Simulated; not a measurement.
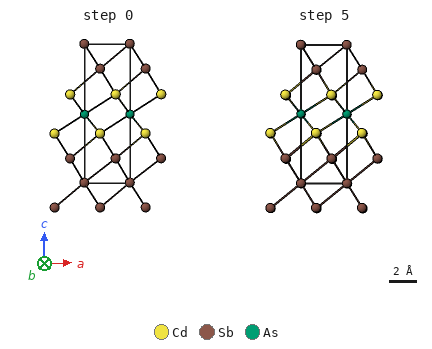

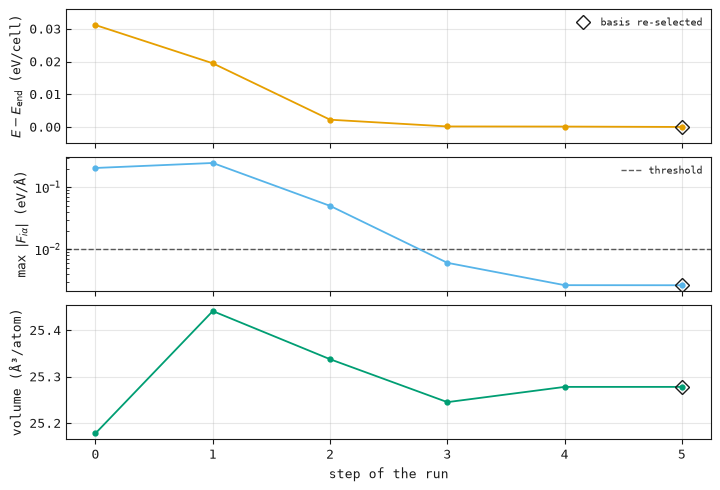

First and last geometry of a relaxation of solid Cd2Sb3As (built on the Ca2H3Br-164 type type), with the history of the run. Style: ball-and-stick. Shown: the cell of the calculation, reduced to other axes, along the b axis. Lengths and directions refer to the drawn axes.

Case: shaken.

The calculation used DFT, PBEsol, plane waves, PAW.

Input
```yaml
crystal:
  lattice:
    - [4.057688186, 0.0344445509, -0.0210901741]
    - [-1.9990142411, 3.4770024457, 0.013801764]
    - [-0.0552319995, 0.0098481498, 10.6557686408]
  atoms:
    - { symbol: Cd, position: [0.6650865822, 0.3348457669, 0.358345992] }
    - { symbol: Cd, position: [0.3517091524, 0.6794525975, 0.6402023576] }
    - { symbol: Sb, position: [0.6613752715, 0.33778474, 0.8252412857] }
    - { symbol: Sb, position: [0.3370749814, 0.6770572647, 0.1785808476] }
    - { symbol: Sb, position: [-0.0091634036, -0.011075003, 0.0044888875] }
    - { symbol: As, position: [0.0075647575, -0.0054521922, 0.4968994252] }
kpoints:
  mp_grid: { grid: [6, 6, 2] }
hamiltonian:
  xc: pbesol
scf:
  occupations: { method: fermi_dirac, width: 0.05 }
relax:
  f_tol: 0.01
  cell: {}
  max_steps: 120
```

Command:
```bash
dft run input.yaml --threads 2 --pin off --max-ram 2211MiB --backend cpu --events-out ev --progress --plain --runs-dir out
```

Q: Did the run converge, and what did it change?

A: It converged. Over 4 accepted moves (5 points after the start) the energy falls by 31.2 meV per cell of the calculation. Largest force component: 0.2 eV/Å at the start, 0.0026 eV/Å at the end. Pressure: 0.38 GPa at the start and −0.02 GPa at the end. At 1 point the geometry stayed and the basis and grid were re-selected for the new cell (energy shift of 0.1 meV per cell of the calculation at most each time). The atom that moves furthest relative to the cell is Sb5 (0.065 Å along [3 −3 −1]). Largest moves by element: Sb 0.065 Å, As 0.060 Å, Cd 0.060 Å. Cell: a 4.011 → 4.056 Å (+1.1 %), b 4.058 → 4.060 Å (0.0 %), c 10.656 → 10.629 Å (−0.3 %), α 89.4° → 90.0°, β 89.6° → 90.0°, γ 60.6° → 60.1°. Volume +0.4 %. Near-neighbour distances that change, for instance: Cd2–Sb3 3.150 → 3.047 Å, Sb4–Sb5 2.936 → 3.016 Å, Cd2–As6 2.841 → 2.764 Å, Cd1–Sb4 2.995 → 3.047 Å. Among the angles between lasting bonds that change: Sb3–Cd2–As6 94.1° → 90.7°, Cd1–As6–Cd2 89.0° → 85.6°, As6–Cd2–As6 91.7° → 94.4°. Within 0.06 Å the space group is P1 at the start and P-3m1 at the end; at a tighter tolerance it can be lower. Cost: 76 s on 2 threads of Arm Neoverse V2, with other jobs on the host, peak memory 0.59 GiB.
